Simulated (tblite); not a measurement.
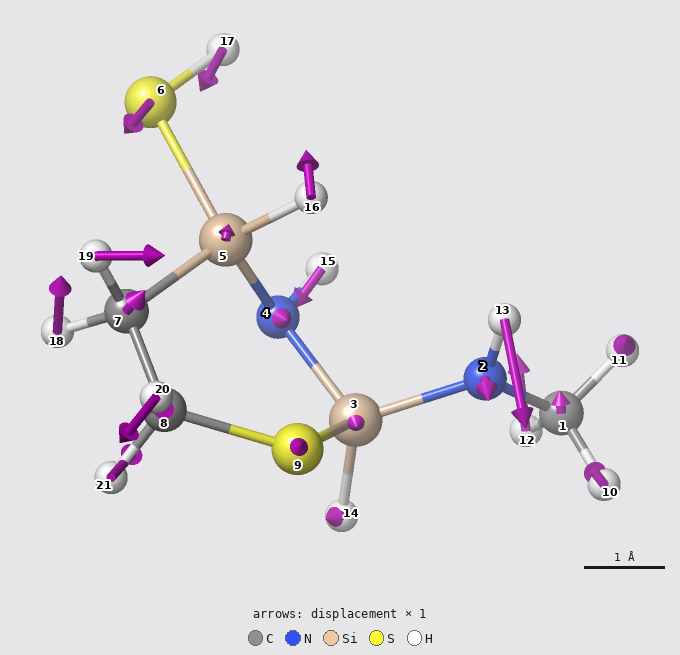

A relaxation of C3H12N2S2Si2. The starting structure is drawn; purple arrows show the displacements, at their true length. The two geometries are superimposed by the best rigid fit.

Style: ball-and-stick. Shown at a tilt.

The calculation used GFN2-xTB geometry optimisation, gas phase (tblite). 

**Atoms of which element are displaced furthest, and by how much?**

Hydrogen: up to 1.46 Å, against 0.70 Å for sulfur.

**What happened in the run?**

The atom that moves furthest after the best rigid fit is H13 (1.46 Å). By element the largest moves are H 1.46 Å, S 0.70 Å, C 0.45 Å, N 0.38 Å, Si 0.24 Å. Among the contacts that change: Si5–S9 3.106 → 3.381 Å, S6–H17 1.416 → 1.322 Å, N4–Si5 1.800 → 1.725 Å, Si5–C7 1.838 → 1.899 Å. Bond angles that change, for instance: Si3–N4–Si5 105.7° → 123.5°, Si3–S9–C8 115.7° → 98.4°, Si5–S6–H17 109.7° → 95.7°. Among other motions, torsion angles change about C7–C8 by about 60°, Si5–C7 by about 50°, C8–S9 by about 45°. Over 164 geometry steps the energy falls by 114.1 kJ/mol.

Cost: the GFN2-xTB geometry optimisation behind this (21 atoms in its input) took 4 s of wall time on one thread of Arm Neoverse N1, with a peak memory of 0.18 GiB. The host was shared with other jobs.
